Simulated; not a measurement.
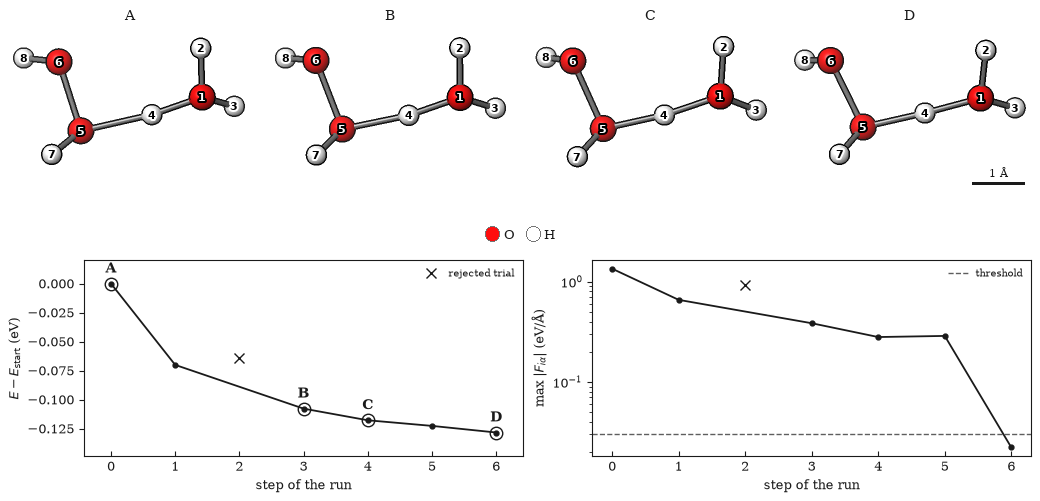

Frames of a relaxation of H$_{5}$O$_{3}$ (charge +1) (coarse preliminary run), marked on the history of the run. The picture is a ball-and-stick view, seen at a tilt.

Level of theory: RKS PBE-D4/def2-SVP. Settings: force threshold 0.03 eV/Å; at most 250 steps.

> Describe the path.

Over 5 accepted moves (6 points after the start) the energy falls by 0.128 eV. The largest force component goes from 1.3 to 0.022 eV/Å. The line search rejected the trial step at point 2 of the run, counted from 0. The atom that moves furthest after the best rigid fit is O6 (0.18 Å). By element the largest moves are O 0.18 Å, H 0.16 Å. Among the contacts that change: H4–O5 1.467 → 1.274 Å, O1–H4 1.074 → 1.163 Å, O5–O6 1.416 → 1.451 Å, O6–H8 0.973 → 0.988 Å. Among the angles between lasting bonds that change: O5–O6–H8 106.5° → 100.5°, H2–O1–H4 109.6° → 114.1°, H3–O1–H4 110.8° → 114.9°. From step 0 to 3: O6 moves most (0.10 Å), energy −0.108 eV. From step 3 to 4: H4 moves most (0.08 Å), energy −0.010 eV. From step 4 to 6: H2 moves most (0.15 Å), energy −0.011 eV.

```tsv
step	E − E(0), eV	largest force component, eV/Å	note
0	0.0000	1.3499	
1	-0.0701	0.6597	
2	-0.0643	0.9380	rejected
3	-0.1078	0.3854	
4	-0.1178	0.2806	
5	-0.1226	0.2879	
6	-0.1283	0.0222
```

Cost: the run behind this (8 atoms in its input) took 2.5 s of wall time on 2 threads (processor not recorded). Launch command: `dft run in.yaml --threads 2 --pin off --events-out ev --progress --plain --max-ram 5222MiB`. The program was a development build.
